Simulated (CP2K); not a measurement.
**AM1 run of AlH3SO (SMILES [OH][AlH][SH])**

Aim: the energy difference between two shapes of AlH3SO at AM1, from 2 runs. 

The results are computed with CP2K 2026.2.

3 further runs of the same task are left out: 1 that didn't finish, 2 set aside as unsound or not needed.

### 1 The structure to begin with

The species is AlH3SO (6 atoms), meant as a singlet with charge 0. SMILES: `[OH][AlH][SH]`. Geometry: relaxed at PBE0-D4/def2-TZVP. This is one conformer, not always the lowest.

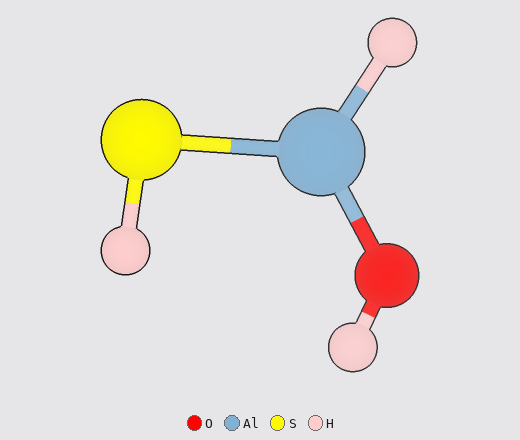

The structure, seen from a chosen angle (oxygen red, aluminium light blue, sulfur yellow, hydrogen pink).

### 2 The energy at AM1

File run.inp:

```
&GLOBAL
  PROJECT_NAME run
  RUN_TYPE ENERGY
  PRINT_LEVEL MEDIUM
&END GLOBAL

&FORCE_EVAL
  METHOD QUICKSTEP
  &DFT
    &QS
      METHOD AM1
      EPS_DEFAULT 1.0E-10
      &SE
        &COULOMB
          CUTOFF [angstrom] 50
          RC_RANGE [angstrom] 0
        &END COULOMB
        &EXCHANGE
          CUTOFF [angstrom] 50
          RC_RANGE [angstrom] 0
        &END EXCHANGE
      &END SE
    &END QS
    &POISSON
      PERIODIC NONE
      POISSON_SOLVER ANALYTIC
    &END POISSON
    &SCF
      SCF_GUESS ATOMIC
      EPS_SCF 1.0E-06
      MAX_SCF 30
      &OT
        MINIMIZER DIIS
        PRECONDITIONER FULL_SINGLE_INVERSE
      &END OT
      &OUTER_SCF
        EPS_SCF 1.0E-06
        MAX_SCF 5
      &END OUTER_SCF
    &END SCF
    &PRINT
      &MOMENTS
        PERIODIC F
        REFERENCE COM
        MAX_MOMENT 1
      &END MOMENTS
      &MO_CUBES
        NLUMO 3
        NHOMO -1
        WRITE_CUBE F
      &END MO_CUBES
      &HIRSHFELD OFF
      &END HIRSHFELD
    &END PRINT
  &END DFT
  &SUBSYS
    &CELL
      ABC 14.8 14.4 15.6
      PERIODIC NONE
    &END CELL
    &COORD
      O     -1.108900    -0.531100    -0.885000
      Al     0.267100     0.390800    -0.551000
      S      1.228200     0.385700     1.412200
      H     -1.564400    -1.105800    -0.273700
      H      0.868700     1.276400    -1.698100
      H      0.351400    -0.480000     1.949300
    &END COORD
    &TOPOLOGY
      &CENTER_COORDINATES
      &END CENTER_COORDINATES
    &END TOPOLOGY
  &END SUBSYS
&END FORCE_EVAL
```

On the command line:

```bash
OMP_NUM_THREADS=1 cp2k.psmp run.inp > run.out
```

Standard output:

```text
CP2K| version string:                                       CP2K version 2026.2
 CP2K| Input file name                                                   run.inp

 GLOBAL| Basis set file name                                           BASIS_SET
 GLOBAL| Potential file name                                           POTENTIAL
 GLOBAL| Coordinate file name                                      __STD_INPUT__
 GLOBAL| Method name                                                        CP2K
 GLOBAL| Project name                                                        run
 GLOBAL| Run type                                                         ENERGY
 GLOBAL| FFT library                                                       FFTW3
 GLOBAL| Diagonalization library                                       ScaLAPACK
 GLOBAL| Global print level                                               MEDIUM
 GLOBAL| Total number of message passing processes                             1
 GLOBAL| Number of threads for this process                                    1
 GLOBAL| CPU model name                          AMD EPYC 9R45 96-Core Processor

 CELL| Volume [angstrom^3]:                                          3324.672000
 CELL| Vector a [angstrom]:      14.800     0.000     0.000   |a| =    14.800000
 CELL| Vector b [angstrom]:       0.000    14.400     0.000   |b| =    14.400000
 CELL| Vector c [angstrom]:       0.000     0.000    15.600   |c| =    15.600000
 CELL| Angle (b,c), alpha [degree]:                                    90.000000
 CELL| Angle (a,c), beta  [degree]:                                    90.000000
 CELL| Angle (a,b), gamma [degree]:                                    90.000000
 CELL| Numerically orthorhombic:                                             YES
 CELL| Periodicity                                                          NONE

 GENERATE|  Preliminary Number of Bonds generated:                             0
 GENERATE|  Achieved consistency in connectivity generation.

                                   2008 - 2015

 SEMIEMPIRICAL|                             Coulomb Integral cutoff/taper values
 SEMIEMPIRICAL| Cutoff [a.u.]                                             94.486
 SEMIEMPIRICAL| Taper  [a.u.]                                             94.486
 SEMIEMPIRICAL| Range  [a.u.]                                              0.000

 SEMIEMPIRICAL|                            Exchange Integral cutoff/taper values
 SEMIEMPIRICAL| Cutoff [a.u.]                                             94.486
 SEMIEMPIRICAL| Taper  [a.u.]                                             94.486
 SEMIEMPIRICAL| Range  [a.u.]                                              0.000

 ATOMIC KIND INFORMATION

  1. Atomic kind: O                                     Number of atoms:       1

     Orbital Basis Set                                             Oxygen_STO-6G

       Number of orbital shell sets:                                           2
       Number of orbital shells:                                               2
       Number of primitive Cartesian functions:                               12
       Number of Cartesian basis functions:                                    4
       Number of spherical basis functions:                                    4
       Norm type:                                                              2

     AE Potential information for                                         Oxygen
       Gaussian exponent of the core charge distribution:               3.753049
       Electronic configuration (s p d ...):                       2   4   0   0

  2. Atomic kind: Al                                    Number of atoms:       1

     Orbital Basis Set                                          Aluminium_STO-6G

       Number of orbital shell sets:                                           2
       Number of orbital shells:                                               2
       Number of primitive Cartesian functions:                               12
       Number of Cartesian basis functions:                                    4
       Number of spherical basis functions:                                    4
       Norm type:                                                              2

     AE Potential information for                                      Aluminium
       Gaussian exponent of the core charge distribution:               1.436369
       Electronic configuration (s p d ...):                       2   1   0   0

  3. Atomic kind: S                                     Number of atoms:       1

     Orbital Basis Set                                             Sulfur_STO-6G

       Number of orbital shell sets:                                           2
       Number of orbital shells:                                               2
       Number of primitive Cartesian functions:                               12
       Number of Cartesian basis functions:                                    4
       Number of spherical basis functions:                                    4
       Norm type:                                                              2

     AE Potential information for                                         Sulfur
       Gaussian exponent of the core charge distribution:               1.922338
       Electronic configuration (s p d ...):                       2   4   0   0

  4. Atomic kind: H                                     Number of atoms:       3

     Orbital Basis Set                                           Hydrogen_STO-6G

       Number of orbital shell sets:                                           1
       Number of orbital shells:                                               1
       Number of primitive Cartesian functions:                                6
       Number of Cartesian basis functions:                                    1
       Number of spherical basis functions:                                    1
       Norm type:                                                              2

     AE Potential information for                                       Hydrogen
       Gaussian exponent of the core charge distribution:              12.500000
       Electronic configuration (s p d ...):                       1   0   0   0

 MOLECULE KIND INFORMATION

 All atoms are their own molecule, skipping detailed information

 TOTAL NUMBERS AND MAXIMUM NUMBERS

  Total number of            - Atomic kinds:                                   4
                             - Atoms:                                          6
                             - Shell sets:                                     9
                             - Shells:                                         9
                             - Primitive Cartesian functions:                 54
                             - Cartesian basis functions:                     15
                             - Spherical basis functions:                     15

  Maximum angular momentum of the orbital basis functions:                     1

 MODULE QUICKSTEP: ATOMIC COORDINATES IN ANGSTROM

   Atom Kind Element         X             Y             Z       Z(eff)     Mass
      1    1 O     8      6.459200      6.583600      6.789400   6.0000  15.9994
      2    2 Al   13      7.835200      7.505500      7.123400   3.0000  26.9815
      3    3 S    16      8.796300      7.500400      9.086600   6.0000  32.0650
      4    4 H     1      6.003700      6.008900      7.400700   1.0000   1.0079
      5    4 H     1      8.436800      8.391100      5.976300   1.0000   1.0079
      6    4 H     1      7.919500      6.634700      9.623700   1.0000   1.0079

 SCF PARAMETERS         Density guess:                                    ATOMIC
                        --------------------------------------------------------
                        max_scf:                                              30
                        max_scf_history:                                       0
                        max_diis:                                              4
                        --------------------------------------------------------
                        eps_scf:                                        1.00E-06
                        eps_scf_history:                                0.00E+00
                        eps_diis:                                       0.00E+00
                        eps_eigval:                                     1.00E-05
                        --------------------------------------------------------
                        level_shift [a.u.]:                             0.000000
                        --------------------------------------------------------
                        Outer loop SCF in use
                        No variables optimised in outer loop
                        eps_scf                                         1.00E-06
                        max_scf                                                5
                        No outer loop optimization
                        step_size                                       5.00E-01

 PW_GRID| Information for grid number                                          1
 PW_GRID| Cutoff [a.u.]                                                      1.0
 PW_GRID| spherical cutoff:                                                   NO
 PW_GRID|   Bounds   1             -7       7                Points:          15
 PW_GRID|   Bounds   2             -7       7                Points:          15
 PW_GRID|   Bounds   3             -7       7                Points:          15
 PW_GRID| Volume element (a.u.^3)   6.648         Volume (a.u.^3)     22435.9990
 PW_GRID| Grid span                                                    FULLSPACE

 POISSON| Solver                                                        ANALYTIC
 POISSON| Periodicity                                                       NONE

 Extrapolation method: initial_guess

 Number of electrons:                                                         18
 Number of occupied orbitals:                                                  9
 Number of molecular orbitals:                                                 9

 Number of orbital functions:                                                 15
 Number of independent orbital functions:                                     15

 SCF WAVEFUNCTION OPTIMIZATION

  ----------------------------------- OT ---------------------------------------
  Minimizer      : DIIS                : direct inversion
                                         in the iterative subspace
                                         using   7 DIIS vectors
                                         safer DIIS on
  Preconditioner : FULL_SINGLE_INVERSE : inversion of
                                         H + eS - 2*(Sc)(c^T*H*c+const)(Sc)^T
  Precond_solver : DEFAULT
  stepsize       :    0.08000000                  energy_gap     :    0.08000000
  eps_taylor     :   0.10000E-15                  max_taylor     :             4
  ----------------------------------- OT ---------------------------------------

  Step     Update method      Time    Convergence         Total energy    Change
  ------------------------------------------------------------------------------
     1 OT DIIS     0.80E-01    0.0     0.45305350       -19.6626341625 -1.97E+01
     2 OT DIIS     0.80E-01    0.0     0.20332267       -20.8439597972 -1.18E+00
     3 OT DIIS     0.80E-01    0.0     0.16480686       -21.1152561827 -2.71E-01
     4 OT DIIS     0.80E-01    0.0     0.14836754       -21.3885826281 -2.73E-01
     5 OT DIIS     0.80E-01    0.0     0.07498988       -21.9848619245 -5.96E-01
     6 OT DIIS     0.80E-01    0.0     0.08453201       -21.9610499960  2.38E-02
     7 OT DIIS     0.80E-01    0.0     0.06329544       -22.0890852976 -1.28E-01
     8 OT DIIS     0.80E-01    0.0     0.04590335       -22.2042964471 -1.15E-01
     9 OT DIIS     0.80E-01    0.0     0.02975725       -22.2648507718 -6.06E-02
    10 OT DIIS     0.80E-01    0.0     0.03167092       -22.2553943169  9.46E-03
    11 OT DIIS     0.80E-01    0.0     0.01479779       -22.2935903647 -3.82E-02
    12 OT DIIS     0.80E-01    0.0     0.01130009       -22.2955131672 -1.92E-03
    13 OT DIIS     0.80E-01    0.0     0.00931008       -22.2983044746 -2.79E-03
    14 OT DIIS     0.80E-01    0.0     0.00524945       -22.3018262522 -3.52E-03
    15 OT DIIS     0.80E-01    0.0     0.00300733       -22.3022903107 -4.64E-04
    16 OT DIIS     0.80E-01    0.0     0.00221866       -22.3026182813 -3.28E-04
    17 OT DIIS     0.80E-01    0.0     0.00177900       -22.3027452935 -1.27E-04
    18 OT DIIS     0.80E-01    0.0     0.00139439       -22.3028919450 -1.47E-04
    19 OT DIIS     0.80E-01    0.0     0.00116474       -22.3029928942 -1.01E-04
    20 OT DIIS     0.80E-01    0.0     0.00103545       -22.3030463568 -5.35E-05
    21 OT DIIS     0.80E-01    0.0     0.00092627       -22.3030912329 -4.49E-05
    22 OT DIIS     0.80E-01    0.0     0.00070676       -22.3031652837 -7.41E-05
    23 OT DIIS     0.80E-01    0.0     0.00056058       -22.3032017596 -3.65E-05
    24 OT DIIS     0.80E-01    0.0     0.00037472       -22.3032302409 -2.85E-05
    25 OT DIIS     0.80E-01    0.0     0.00032040       -22.3032367715 -6.53E-06
    26 OT DIIS     0.80E-01    0.0     0.00026959       -22.3032420948 -5.32E-06
    27 OT DIIS     0.80E-01    0.0     0.00023966       -22.3032447849 -2.69E-06
    28 OT DIIS     0.80E-01    0.0     0.00017534       -22.3032491156 -4.33E-06
    29 OT DIIS     0.80E-01    0.0     0.00015490       -22.3032502234 -1.11E-06
    30 OT DIIS     0.80E-01    0.0     0.00013257       -22.3032511083 -8.85E-07

  Leaving inner SCF loop after reaching    30 steps.

  Core-core repulsion energy [eV]:                            655.80973381948752
  Core Hamiltonian energy [eV]:                              -993.49742643506249
  Two-electron integral energy [eV]:                         -538.42926908268873
  Electronic energy [eV]:                                   -1262.71206097640675

  Total energy [eV]:                                         -606.90232715691934

  Atomic reference energy [eV]:                               604.12898928622951
  Heat of formation [kcal/mol]:                               -63.95469568818048

  outer SCF iter =    1 RMS gradient =   0.13E-03 energy =        -22.3032511083

  ----------------------------------- OT ---------------------------------------
  Minimizer      : DIIS                : direct inversion
                                         in the iterative subspace
                                         using   7 DIIS vectors
                                         safer DIIS on
  Preconditioner : FULL_SINGLE_INVERSE : inversion of
                                         H + eS - 2*(Sc)(c^T*H*c+const)(Sc)^T
  Precond_solver : DEFAULT
  stepsize       :    0.08000000                  energy_gap     :    0.08000000
  eps_taylor     :   0.10000E-15                  max_taylor     :             4
  ----------------------------------- OT ---------------------------------------

  Step     Update method      Time    Convergence         Total energy    Change
  ------------------------------------------------------------------------------
     1 OT DIIS     0.80E-01    0.0     0.00022421       -22.3032517410 -6.33E-07
     2 OT DIIS     0.80E-01    0.0     0.00018409       -22.3032522342 -4.93E-07
     3 OT DIIS     0.80E-01    0.0     0.00007188       -22.3032532583 -1.02E-06
     4 OT DIIS     0.80E-01    0.0     0.00004556       -22.3032533988 -1.40E-07
     5 OT DIIS     0.80E-01    0.0     0.00002001       -22.3032534801 -8.13E-08
     6 OT DIIS     0.80E-01    0.0     0.00001214       -22.3032534936 -1.36E-08
     7 OT DIIS     0.80E-01    0.0     0.00000495       -22.3032535002 -6.52E-09
     8 OT DIIS     0.80E-01    0.0     0.00000247       -22.3032535010 -8.54E-10
     9 OT DIIS     0.80E-01    0.0     0.00000149       -22.3032535012 -1.61E-10
    10 OT DIIS     0.80E-01    0.0     0.00000076       -22.3032535012 -6.56E-11

  *** SCF run converged in    10 steps ***

  Core-core repulsion energy [eV]:                            655.80973381948752
  Core Hamiltonian energy [eV]:                              -993.49186543473695
  Two-electron integral energy [eV]:                         -538.44052131447506
  Electronic energy [eV]:                                   -1262.71212609197460

  Total energy [eV]:                                         -606.90239227248708

  Atomic reference energy [eV]:                               604.12898928622951
  Heat of formation [kcal/mol]:                               -63.95619728896222

  outer SCF iter =    2 RMS gradient =   0.76E-06 energy =        -22.3032535012
  outer SCF loop converged in   2 iterations or   40 steps

 POPULATION ANALYSIS

  # Atom   Element   Kind        Atomic population                    Net charge
       1      O         1                 6.482065                     -0.482065
       2      Al        2                 2.590711                      0.409289
       3      S         3                 6.218502                     -0.218502
       4      H         4                 0.767927                      0.232073
       5      H         4                 1.006277                     -0.006277
       6      H         4                 0.934520                      0.065480
 # Total charge                          18.000000                     -0.000000

 SE_DIPOLE| Dipole type                                             non-periodic
 SE_DIPOLE| Moment [a.u.]           0.60690471       0.54015837      -0.21667651
 SE_DIPOLE| Moment [Debye]          1.54259777       1.37294549      -0.55073670
 SE_DIPOLE| Derivative [a.u.]       0.00000000       0.00000000       0.00000000

 *** WARNING in qs_scf_post_se.F:140 :: Printing of MO cube files not ***
 *** implemented for Semi-Empirical method.                           ***

 ENERGY| Total FORCE_EVAL ( QS ) energy [hartree]            -22.303253501245962

 MEMORY| Estimated peak process memory [MiB]                                 188

 -------------------------------------------------------------------------------
 ----                             MULTIGRID INFO                            ----
 -------------------------------------------------------------------------------
 total grid count     :          1806              cutoff [a.u.]            1.00

 -------------------------------------------------------------------------------
 -                                                                             -
 -                                T I M I N G                                  -
 -                                                                             -
 -------------------------------------------------------------------------------
 SUBROUTINE                       CALLS  ASD         SELF TIME        TOTAL TIME
                                MAXIMUM       AVERAGE  MAXIMUM  AVERAGE  MAXIMUM
 CP2K                                 1  1.0    0.003    0.003    0.219    0.219
 qs_energies                          1  2.0    0.000    0.000    0.211    0.211
 scf_env_do_scf                       1  3.0    0.000    0.000    0.209    0.209
 scf_env_do_scf_inner_loop           40  4.0    0.001    0.001    0.202    0.202
 qs_scf_new_mos                      40  5.0    0.000    0.000    0.187    0.187
 qs_scf_loop_do_ot                   40  6.0    0.000    0.000    0.187    0.187
 ot_scf_mini                         40  7.0    0.000    0.000    0.178    0.178
 dbcsr_multiply_generic             807 10.2    0.009    0.009    0.161    0.161
 ot_mini                             40  8.0    0.000    0.000    0.122    0.122
 qs_ot_get_derivative                40  9.0    0.000    0.000    0.102    0.102
 make_m2s                          1614 11.2    0.005    0.005    0.081    0.081
 qs_ot_get_derivative_diag           29 10.0    0.000    0.000    0.060    0.060
 make_images                       1614 12.2    0.014    0.014    0.049    0.049
 qs_ot_get_p                         42  7.9    0.000    0.000    0.040    0.040
 multiply_cannon                    807 11.2    0.018    0.018    0.034    0.034
 -------------------------------------------------------------------------------

 -------------------------------------------------------------------------------
```

It took 1 s on 1 thread of AMD EPYC 9R45 (Zen 5), shared host; peak memory 0.19 GiB.

(Continued in part 2 of 2.)
